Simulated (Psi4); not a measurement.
# CAM-B3LYP/def2-SVP (ints tolerance 1e-10, sweep point 5) run of SiH3F (SMILES F[SiH3])

What is the vertical singlet–triplet gap of SiH3F at CAM-B3LYP/def2-SVP (ints tolerance 1e-10, sweep point 5)? 

Program for the calculation: Psi4 1.11.

4 further runs of the same task are left out: 4 set aside as unsound or not needed.

## (1) The system as given

SiH3F: 5 atoms, total charge 0, spin state singlet. SMILES: `F[SiH3]`. The shape is that of a PBE0-D4/def2-TZVP optimisation.

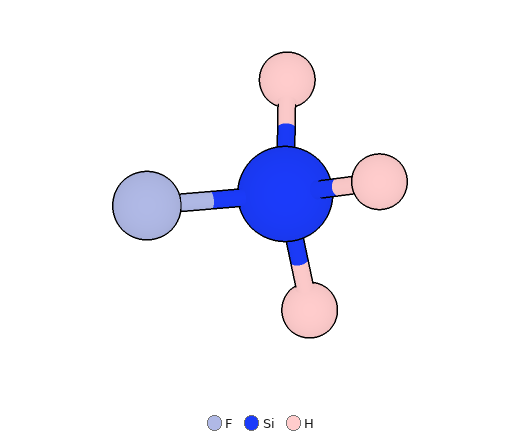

The structure, seen from a chosen angle (fluorine light blue, silicon blue, hydrogen pink).

## (2) A single-point energy at CAM-B3LYP/def2-SVP (ints tolerance 1e-10, sweep point 5)

Contents of calc.py:

```python
import psi4

psi4.set_memory(1600000000)
psi4.set_num_threads(1)
psi4.set_output_file('psi4.out', False)

molecule = psi4.geometry("""
0 1
F     -1.274600     0.162800     0.858000
Si     0.043300    -0.019300    -0.030700
H     -0.367800    -0.192600    -1.443700
H      0.768600    -1.217900     0.451600
H      0.880500     1.193400     0.123400
symmetry c1
""")

psi4.set_options({
    'basis': 'def2-SVP',
    'puream': True,
    'scf_type': 'direct',
    'dft_radial_points': 99,
    'dft_spherical_points': 590,
    'ints_tolerance': 1e-10,
    'maxiter': 60,
})

e, wfn = psi4.energy("CAM-B3LYP", return_wfn=True)
print(f'CAM-B3LYP energy: {e:.10f} Eh')
for k, v in sorted(psi4.core.scalar_variables().items()):
    print(f'{k:45s} {v:18.10f}')
```

Started as:

```
$ python calc.py
```

psi4.out:

```text
[...]
  Running in c1 symmetry.
[...]
  Nuclear repulsion =   63.042807224251995
[...]
  Multiplicity = 1
[...]
  Nalpha       = 13
  Nbeta        = 13
[...]
    Number of basis functions: 47
[...]
   @DF-RKS iter   1:  -390.94551181883782   -4.53255e-01   7.27338e-03 ADIIS/DIIS
[...]
   @RKS iter   9:  -390.98588124793088   -5.87693e-09   2.92992e-07 DIIS
[...]
    Orbital Energies [Eh]
    ---------------------
    Doubly Occupied:
       1A    -66.230144     2A    -24.745723     3A     -5.397953
       4A     -3.762645     5A     -3.758767     6A     -3.758767
       7A     -1.239641     8A     -0.638372     9A     -0.520714
      10A     -0.515105    11A     -0.515103    12A     -0.408162
      13A     -0.408149
[...]
  @RKS Final Energy:  -390.98588124793088
   => Energetics <=
    Nuclear Repulsion Energy =             63.0428072242519946
    One-Electron Energy =                -667.4133390399721293
    Two-Electron Energy =                 237.8247229369148954
    DFT Exchange-Correlation Energy =     -24.4400723691256090
    Empirical Dispersion Energy =           0.0000000000000000
    VV10 Nonlocal Energy =                  0.0000000000000000
    Total Energy =                       -390.9858812479308767
[...]
 Multipole Moments:
 ------------------------------------------------------------------------------------
     Multipole            Electronic (a.u.)      Nuclear  (a.u.)        Total (a.u.)
 ------------------------------------------------------------------------------------
 L = 1.  Multiply by 2.5417464519 to convert [e a0] to [Debye]
 Dipole X            :         -2.7965922            3.2256518            0.4290596
 Dipole Y            :          0.3865702           -0.4457978           -0.0592275
 Dipole Z            :          1.8860861           -2.1753133           -0.2892272
 Magnitude           :                                                    0.5208190
[...]
```

On the terminal:

```text
CAM-B3LYP energy: -390.9858812479 Eh
CURRENT ENERGY                                   -390.9858812479
CURRENT REFERENCE ENERGY                         -390.9858812479
DD SOLVATION ENERGY                                 0.0000000000
DFT FUNCTIONAL TOTAL ENERGY                      -390.9858812479
DFT TOTAL ENERGY                                 -390.9858812479
DFT VV10 ENERGY                                     0.0000000000
DFT XC ENERGY                                     -24.4400723691
GRID ELECTRONS ALPHA                               12.9999998804
GRID ELECTRONS BETA                                12.9999998804
GRID ELECTRONS TOTAL                               25.9999997608
NUCLEAR REPULSION ENERGY                           63.0428072243
ONE-ELECTRON ENERGY                              -667.4133390400
PCM POLARIZATION ENERGY                             0.0000000000
PE ENERGY                                           0.0000000000
SCF ITERATION ENERGY                             -390.9858812479
SCF ITERATIONS                                      9.0000000000
SCF TOTAL ENERGY                                 -390.9858812479
TWO-ELECTRON ENERGY                               237.8247229369
XC GRID RADIAL POINTS                              99.0000000000
XC GRID SPHERICAL POINTS                          590.0000000000
XC GRID TOTAL POINTS                           280117.0000000000
```

It took 8.4 s on 1 thread of Intel Xeon Platinum 8488C (Sapphire Rapids), shared host; peak memory 0.58 GiB.

## (3) The triplet at the same level

Contents of fh3si.py:

```python
import psi4

psi4.set_memory(1600000000)
psi4.set_num_threads(1)
psi4.set_output_file('fh3si.out', False)

geom = psi4.geometry("""
0 3
F     -1.274600     0.162800     0.858000
Si     0.043300    -0.019300    -0.030700
H     -0.367800    -0.192600    -1.443700
H      0.768600    -1.217900     0.451600
H      0.880500     1.193400     0.123400
symmetry c1
""")

psi4.set_options({
    'basis': 'def2-SVP',
    'reference': 'uks',
    'puream': True,
    'scf_type': 'direct',
    'dft_radial_points': 99,
    'dft_spherical_points': 590,
    'ints_tolerance': 1e-10,
    'maxiter': 150,
})

e = psi4.energy('cam-b3lyp')
print(f'cam-b3lyp energy: {e:.10f} Eh')
```

Started as:

```
$ python fh3si.py
```

fh3si.out:

```text
[...]
  Running in c1 symmetry.
[...]
  Nuclear repulsion =   63.042807224251995
[...]
  Multiplicity = 3
[...]
  Nalpha       = 14
  Nbeta        = 12
[...]
    Number of basis functions: 47
[...]
   @DF-UKS iter   1:  -390.63085541585349   -1.38599e-01   7.57536e-03 DIIS/ADIIS
[...]
   @UKS iter  24:  -390.68630984376335   -8.00731e-09   3.99407e-07 DIIS
[...]
   @S^2 Observed:                2.006064234E+00
[...]
    Orbital Energies [Eh]
    ---------------------
    Alpha Occupied:
       1A    -66.241910     2A    -24.775678     3A     -5.407924
       4A     -3.774665     5A     -3.769783     6A     -3.767782
       7A     -1.266649     8A     -0.683010     9A     -0.572422
      10A     -0.548899    11A     -0.534979    12A     -0.479320
      13A     -0.429242    14A     -0.117119
    Alpha Virtual:
      15A      0.086891    16A      0.099607    17A      0.118705
      18A      0.213844    19A      0.311718    20A      0.340790
      21A      0.466952    22A      0.483114    23A      0.487632
      24A      0.528486    25A      0.537607    26A      0.580977
[...]
  @UKS Final Energy:  -390.68630984376335
   => Energetics <=
    Nuclear Repulsion Energy =             63.0428072242519946
    One-Electron Energy =                -666.7594721942296019
    Two-Electron Energy =                 237.3995669601069665
    DFT Exchange-Correlation Energy =     -24.3692118338927308
    Empirical Dispersion Energy =           0.0000000000000000
    VV10 Nonlocal Energy =                  0.0000000000000000
    Total Energy =                       -390.6863098437633539
[...]
 Multipole Moments:
 ------------------------------------------------------------------------------------
     Multipole            Electronic (a.u.)      Nuclear  (a.u.)        Total (a.u.)
 ------------------------------------------------------------------------------------
 L = 1.  Multiply by 2.5417464519 to convert [e a0] to [Debye]
 Dipole X            :         -3.1602543            3.2256518            0.0653975
 Dipole Y            :          0.3572126           -0.4457978           -0.0885851
 Dipole Z            :          1.5552246           -2.1753133           -0.6200887
 Magnitude           :                                                    0.6297890
[...]
```

On the terminal:

```text
cam-b3lyp energy: -390.6863098438 Eh
```

Run time: 26 s. Hardware: 1 thread of Intel Xeon Platinum 8488C (Sapphire Rapids), shared host; peak memory 0.58 GiB.

## (4) Results

At CAM-B3LYP/def2-SVP (ints tolerance 1e-10, sweep point 5):

```
                                        quantity          value
                           singlet: total energy  -390.98588 Eh
                          singlet: dipole moment         1.32 D
                            singlet: HOMO energy      -11.11 eV
                            singlet: LUMO energy        1.55 eV
                          singlet: HOMO–LUMO gap       12.66 eV
                           triplet: total energy  -390.68631 Eh
                          triplet: dipole moment         1.60 D
     triplet: HOMO energy (highest over α and β)       -3.19 eV
                                   triplet: ⟨S²⟩          2.006
vertical energy of the triplet above the singlet       8.152 eV
```

What this shows: At this shape the triplet lies 8.15 eV (188 kcal/mol) above the singlet.
